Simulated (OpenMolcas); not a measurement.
# A workflow on H2O+ (SMILES [OH2+])

Wanted: the energy (UHF/3-21G), then a single-point energy (CASSCF(3,3)/3-21G), then a single-point energy (CASPT2(3,3)/3-21G), then a single-point energy (SC-NEVPT2(3,3)/3-21G), then the energy (MRCI(3,3)/3-21G) of H2O+. 

Program for the calculation: OpenMolcas 26.06.

### 1 The molecule

The species is H2O+ (3 atoms), meant as a doublet with charge +1. SMILES: `[OH2+]`. The O1–H2 distance was set to 2.009 Å, away from the relaxed value. At this shape a bond of the SMILES string is far longer than usual.

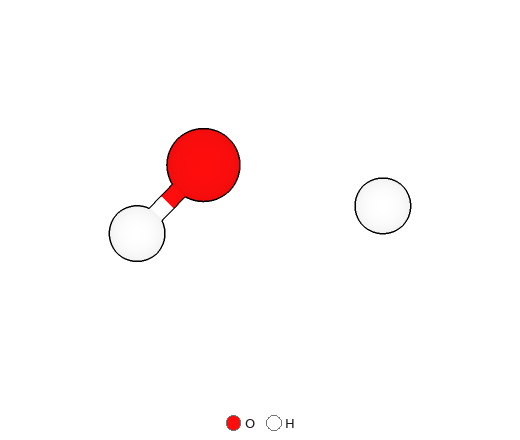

Viewed from a chosen angle; oxygen red, hydrogen white.

### 2 A single-point energy at UHF/3-21G (run 1)

step1.input reads:

```
>>> EXPORT MOLCAS_PRINT=2

&gateway
  baslib = $CurrDir
  coord
  3
  angstrom
  O       -1.005457      -0.317445      -0.580016
  H        0.490020       0.658280       0.340630
  H       -0.980017      -1.316555      -0.681256
  basis = 3-21G
  group = NoSym

&seward

&scf
  uhf
  charge = 1
  spin = 2
  scramble = 0.25
  prorbitals = 1 1
```

The basis set 3-21G is read from a file made from the Basis Set Exchange's data (not shown).

Command:

```
export MOLCAS_MEM=1860
pymolcas step1.input > step1.log
```

The program printed:

```text
--- Start Module: gateway ---
[...]
--- Stop Module: gateway /rc=_RC_ALL_IS_WELL_ ---
--- Start Module: seward ---
[...]
      Basis functions           13
--- Stop Module: seward /rc=_RC_ALL_IS_WELL_ ---
--- Start Module: scf ---
[...]
       Convergence after  37 Iterations
[...]
::    Total SCF energy                                -75.0801864245
[...]
      Total spin, S                                     0.8100719522
[...]
      Total electronic charge=    9.000000
      Total            charge=    1.000000
[...]
      Dipole Moment (debye):
      Origin of the operator (angstrom)=   -0.9204   -0.3188   -0.5342
                   X=  1.4234E+00               Y= -1.7118E+00               Z=  5.7239E-01           Total=  2.2987E+00
      Center of Charge (angstrom)
[...]
--- Stop Module: scf /rc=_RC_ALL_IS_WELL_ ---
[...]
```

It took 1.9 s on 1 thread of Arm Neoverse V2, shared host; peak memory 0.37 GiB.

### 3 A single-point energy at CASSCF(3,3)/3-21G (run 2)

step2.input reads:

```
* H2O CASSCF
>>> EXPORT MOLCAS_PRINT=2
&gateway
baslib = $CurrDir
coord
3
angstrom
O       -1.005457      -0.317445      -0.580016
H        0.490020       0.658280       0.340630
H       -0.980017      -1.316555      -0.681256
basis = 3-21G
group = NoSym
&seward
&rasscf
fileorb = $CurrDir/step1.UnaOrb
spin = 2
nactel = 3 0 0
inactive = 3
ras2 = 3
orblisting = Nothing
```

The basis set 3-21G is read from a file made from the Basis Set Exchange's data (not shown).

Command:

```
export MOLCAS_MEM=1860
pymolcas step2.input > step2.log
```

The program printed:

```text
--- Start Module: gateway ---
[...]
--- Stop Module: gateway /rc=_RC_ALL_IS_WELL_ ---
--- Start Module: seward ---
[...]
      Basis functions           13
--- Stop Module: seward /rc=_RC_ALL_IS_WELL_ ---
--- Start Module: rasscf ---
[...]
      Number of active orbitals                  3
[...]
      Spin quantum number                      0.5
[...]
      Active orbitals                            3
[...]
      Number of CSFs                             8
[...]
      Number of root(s) required                 1
[...]
      Convergence after 15 iterations
[...]
      printout of CI-coefficients larger than  0.05 for root  1
      energy=     -75.095404
      conf/sym  111     Coeff  Weight
             1  2u0  -0.93300 0.87048
             4  udu  -0.18103 0.03277
             6  uud  -0.10452 0.01092
             8  0u2  -0.29295 0.08582
      Natural orbitals and occupation numbers for root  1
      sym 1:   1.784665   1.000000   0.215335
      ************************************************************************************************************************
      *                                                    Final results                                                     *
[...]
::    RASSCF root number  1 Total energy:    -75.09540445
[...]
      Total electronic charge=    9.000000
      Total            charge=    1.000000
[...]
      Dipole Moment (debye):
      Origin of the operator (angstrom)=   -0.9204   -0.3188   -0.5342
                   X=  2.3552E+00               Y= -1.0708E+00               Z=  1.1498E+00           Total=  2.8312E+00
      Center of Charge (angstrom)
[...]
--- Stop Module: rasscf /rc=_RC_ALL_IS_WELL_ ---
[...]
```

Wall time 1.6 s (1 thread of Arm Neoverse V2, shared host); peak memory 0.37 GiB.

### 4 A single-point energy at CASPT2(3,3)/3-21G (run 3)

step3.input reads:

```
>>> EXPORT MOLCAS_PRINT=2

&GATEWAY
  BasLib=$CurrDir
  Coord
  3
  angstrom
  O       -1.005457      -0.317445      -0.580016
  H        0.490020       0.658280       0.340630
  H       -0.980017      -1.316555      -0.681256
  Basis=3-21G
  Group=NoSym

&SEWARD

&RASSCF
  FileOrb=$CurrDir/step2.RasOrb
  Spin=2
  Nactel=3 0 0
  Inactive=3
  Ras2=3
  OrbListing=Nothing

&CASPT2
  Imaginary=0.1
  Frozen=1
```

The basis set 3-21G is read from a file made from the Basis Set Exchange's data (not shown).

Command:

```
export MOLCAS_MEM=1860
pymolcas step3.input > step3.log
```

The program printed:

```text
--- Start Module: gateway ---
[...]
--- Stop Module: gateway /rc=_RC_ALL_IS_WELL_ ---
[...]
      Basis functions           13
[...]
--- Start Module: rasscf ---
[...]
      Number of active orbitals                  3
[...]
      Spin quantum number                      0.5
[...]
      Active orbitals                            3
[...]
      Number of CSFs                             8
[...]
      Number of root(s) required                 1
[...]
      Convergence after  4 iterations
[...]
      printout of CI-coefficients larger than  0.05 for root  1
      energy=     -75.095404
      conf/sym  111     Coeff  Weight
             1  2u0  -0.93300 0.87049
             4  udu  -0.18102 0.03277
             6  uud  -0.10451 0.01092
             8  0u2  -0.29294 0.08582
      Natural orbitals and occupation numbers for root  1
      sym 1:   1.784676   1.000000   0.215324
      ************************************************************************************************************************
      *                                                    Final results                                                     *
[...]
::    RASSCF root number  1 Total energy:    -75.09540445
[...]
      Total electronic charge=    9.000000
      Total            charge=    1.000000
[...]
      Dipole Moment (debye):
      Origin of the operator (angstrom)=   -0.9204   -0.3188   -0.5342
                   X=  2.3553E+00               Y= -1.0706E+00               Z=  1.1499E+00           Total=  2.8312E+00
      Center of Charge (angstrom)
[...]
--- Stop Module: rasscf /rc=_RC_ALL_IS_WELL_ ---
--- Start Module: caspt2 ---
[...]
      E2 (Variational):          -0.0782994968
      Total energy:             -75.1737039434
[...]
      Reference weight:           0.97956
[...]
::    CASPT2 Root  1     Total energy:    -75.17370394
[...]
--- Stop Module: caspt2 /rc=_RC_ALL_IS_WELL_ ---
[...]
```

It took 1.6 s on 1 thread of Arm Neoverse V2, shared host; peak memory 0.37 GiB.

### 5 The energy at SC-NEVPT2(3,3)/3-21G (run 4)

step4.inp reads:

```
&GATEWAY
BASLIB = $CurrDir
COORD
3
angstrom
O       -1.005457      -0.317445      -0.580016
H        0.490020       0.658280       0.340630
H       -0.980017      -1.316555      -0.681256
BASIS = 3-21G
GROUP = NoSym
&SEWARD
&RASSCF
FILEORB = $CurrDir/step2.RasOrb
SPIN = 2
NACTEL = 3 0 0
INACTIVE = 3
RAS2 = 3
ORBLISTING = Nothing
&CASPT2
SC-NEVPT2
FROZEN = 1
```

The basis set 3-21G is read from a file made from the Basis Set Exchange's data (not shown).

Command:

```
export MOLCAS_MEM=1860
pymolcas step4.inp > step4.log
```

The program printed:

```text
--- Start Module: gateway ---
[...]
--- Stop Module: gateway /rc=_RC_ALL_IS_WELL_ ---
[...]
      Basis functions           13
[...]
--- Start Module: rasscf ---
[...]
      Number of active orbitals                  3
[...]
      Spin quantum number                      0.5
[...]
      Active orbitals                            3
[...]
      Number of CSFs                             8
[...]
      Number of root(s) required                 1
[...]
      Convergence after  4 iterations
[...]
      printout of CI-coefficients larger than  0.05 for root  1
      energy=     -75.095404
      conf/sym  111     Coeff  Weight
             1  2u0  -0.93300 0.87049
             4  udu  -0.18102 0.03277
             6  uud  -0.10451 0.01092
             8  0u2  -0.29294 0.08582
      Natural orbitals and occupation numbers for root  1
      sym 1:   1.784676   1.000000   0.215324
      ************************************************************************************************************************
      *                                                    Final results                                                     *
[...]
::    RASSCF root number  1 Total energy:    -75.09540445
[...]
      Total electronic charge=    9.000000
      Total            charge=    1.000000
[...]
      Dipole Moment (debye):
      Origin of the operator (angstrom)=   -0.9204   -0.3188   -0.5342
                   X=  2.3553E+00               Y= -1.0706E+00               Z=  1.1499E+00           Total=  2.8312E+00
      Center of Charge (angstrom)
[...]
--- Stop Module: rasscf /rc=_RC_ALL_IS_WELL_ ---
--- Start Module: caspt2 ---
[...]
      E2 (Variational):          -0.0786477555
[...]
      E2 (Variational):          -0.0783199658
      Total energy:             -75.1737244125
[...]
      Reference weight:           0.97894
[...]
::    SC-NEVPT2 Root  1     Total energy:    -75.17372441
[...]
```

Wall time 1.5 s (1 thread of Arm Neoverse V2, shared host); peak memory 0.36 GiB.

### 6 The energy at MRCI(3,3)/3-21G (run 5)

step5.input reads:

```
&GATEWAY
BasLib
$CurrDir
Coord
3
angstrom
O       -1.005457      -0.317445      -0.580016
H        0.490020       0.658280       0.340630
H       -0.980017      -1.316555      -0.681256
Basis
3-21G
Group
NoSym
&SEWARD
&RASSCF
FileOrb
$CurrDir/step2.RasOrb
Spin
2
Nactel
3 0 0
Inactive
3
Ras2
3
OrbListing
Nothing
&MOTRA
LumOrb
Frozen
1
&GUGA
Electrons
7
Spin
2
Inactive
2
Active
3
CIAll
1
&MRCI
SDCI
```

The basis set 3-21G is read from a file made from the Basis Set Exchange's data (not shown).

Command:

```
export MOLCAS_MEM=1860
pymolcas step5.input > step5.log
```

The program printed:

```text
--- Start Module: gateway ---
[...]
--- Stop Module: gateway /rc=_RC_ALL_IS_WELL_ ---
[...]
      Basis functions           13
[...]
      Number of active orbitals                  3
[...]
      Spin quantum number                      0.5
[...]
      Active orbitals                            3
[...]
      Number of CSFs                             8
[...]
      Number of root(s) required                 1
[...]
      Convergence after  4 iterations
[...]
      printout of CI-coefficients larger than  0.05 for root  1
      energy=     -75.095404
      conf/sym  111     Coeff  Weight
             1  2u0  -0.93300 0.87049
             4  udu  -0.18102 0.03277
             6  uud  -0.10451 0.01092
             8  0u2  -0.29294 0.08582
      Natural orbitals and occupation numbers for root  1
      sym 1:   1.784676   1.000000   0.215324
      ************************************************************************************************************************
      *                                                    Final results                                                     *
[...]
::    RASSCF root number  1 Total energy:    -75.09540445
[...]
      Dipole Moment (debye):
      Origin of the operator (angstrom)=   -0.9204   -0.3188   -0.5342
                   X=  2.3553E+00               Y= -1.0706E+00               Z=  1.1499E+00           Total=  2.8312E+00
      Center of Charge (angstrom)
[...]
       (But an ACPF correction will be computed)
       USE THE DEFAULT ACPF G-VALUE GFAC=  0.28571428571428570
[...]
                      CI ENERGY:   -75.18146425
[...]
                ACPF CORRECTION:    -0.00176364
[...]
      Total electronic charge=    9.000000
      Total            charge=    1.000000
[...]
     ACPF CORRECTION:     -0.00176364
[...]
  CI State   1     Total energy:    -75.18146425     QDav:     -0.00248950     QACPF:     -0.00176364
[...]
```

Run time: 1.6 s. Hardware: 1 thread of Arm Neoverse V2, shared host; peak memory 0.37 GiB.

### 7 Outcome

| quantity | value |
| --- | --- |
| run 1, UHF/3-21G: total energy | -75.08019 Eh |
| run 1, UHF/3-21G: HOMO energy (highest over α and β) | -20.17 eV |
| run 1, UHF/3-21G: LUMO energy (lowest over α and β) | -8.90 eV |
| run 1, UHF/3-21G: ⟨S²⟩ | 1.466 |
| run 2, CASSCF(3,3)/3-21G: total energy | -75.09540 Eh |
| run 3, CASPT2(3,3)/3-21G: total energy | -75.17370 Eh |
| run 4, SC-NEVPT2(3,3)/3-21G: total energy | -75.17372 Eh |
| run 5, MRCI(3,3)/3-21G: total energy | -75.18146 Eh |

**Reading.** ⟨S²⟩ (run 1, UHF/3-21G) is 1.47 where a pure doublet has 0.75: the reference is spin-contaminated. Mulliken charges (run 1, UHF/3-21G) run from +0.21 on O1 to +0.57 on H3; they depend strongly on the basis. Mulliken charges (run 4, SC-NEVPT2(3,3)/3-21G) of the CASSCF density run from +0.10 on O1 to +0.56 on H3; they depend strongly on the basis. Mulliken charges (run 5, MRCI(3,3)/3-21G) of the CASSCF density run from +0.10 on O1 to +0.56 on H3.
